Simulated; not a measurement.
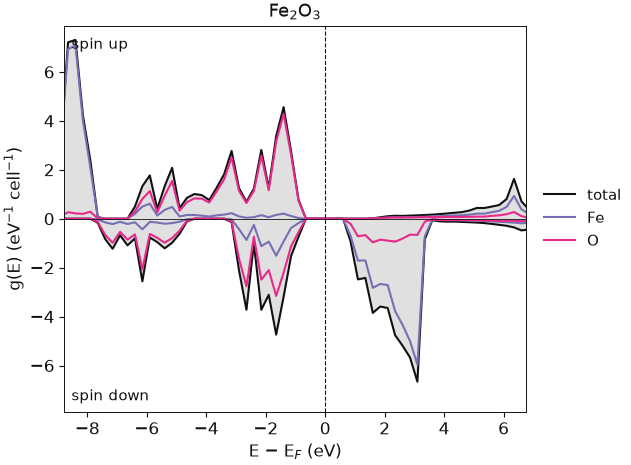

Density of states. Energies are counted from the Fermi level. The partial curves are projected on Löwdin-orthogonalised atomic shells. Spin-down states are drawn negative.

System: Fe₂O₃ (defect cell), 5 atoms in the cell.

```yaml
crystal:
  lattice:
    - [3.00703, 0.01709, -0.04137]
    - [-1.48872, 2.65057, -0.03954]
    - [-0.10560, -0.17750, 7.91417]
  atoms:
    - { symbol: O, position: [0.33134, 0.65381, 0.66920] }
    - { symbol: O, position: [0.66711, 0.33156, 0.33456] }
    - { symbol: O, position: [0.98694, 0.00257, 0.00764] }
    - { symbol: Fe, position: [0.32429, 0.64686, 0.17176] }
    - { symbol: Fe, position: [0.64356, 0.33249, 0.83730] }
```

Method: DFT with r2SCAN, PAW plane waves, Ueff = 5.32 eV on Fe d, spin-polarised, 7×7×3 k mesh, 500 eV cutoff, Fermi-Dirac smearing of 0.083 eV.

### Is there a gap at the Fermi level, and how wide?

There is a gap; over the k points computed it is 1.52 eV.

### What do the unequal spin channels mean for the moment?

The two spin channels differ: the cell has a net moment of 10.0 μB, with spin up in the majority.

### What is the character of the states on either side of the gap?

By projected weight, the top eV of the valence band is O (85 %) and Fe (15 %); the bottom eV of the conduction band is Fe (75 %) and O (25 %).

Gaps of Fe, Co and Ni magnets come out somewhat low on these PAW datasets. This magnetic state lies 8 meV an atom above the lowest one found.

Time and hardware: the run behind this (5 atoms in its input) took 2.7 min of wall time on one thread (processor not recorded). The program was a development build.
